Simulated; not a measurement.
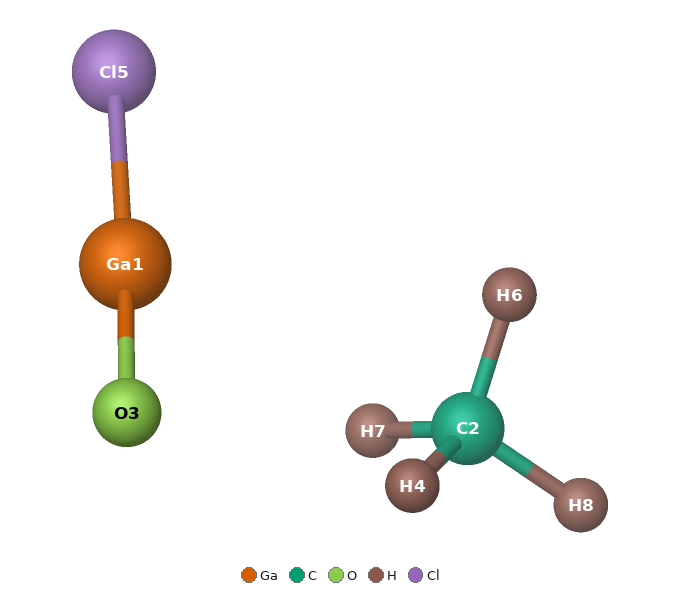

Numbered structure. Computed geometry: PBE0-D4/def2-TZVP optimisation.

What are the angles O3–Ga1–Cl5, H4–C2–H6, H4–C2–H8, H6–C2–H7, H6–C2–H8?

```json
{"angle": "O3–Ga1–Cl5", "degrees": "177.5"}
{"angle": "H4–C2–H6", "degrees": "110.5"}
{"angle": "H4–C2–H8", "degrees": "108.7"}
{"angle": "H6–C2–H7", "degrees": "109.7"}
{"angle": "H6–C2–H8", "degrees": "108.7"}
```

Timing: the PBE0-D4/def2-TZVP run behind this (8 atoms in its input) took 28 s of wall time on 4 threads (processor not recorded). The program was a development build.
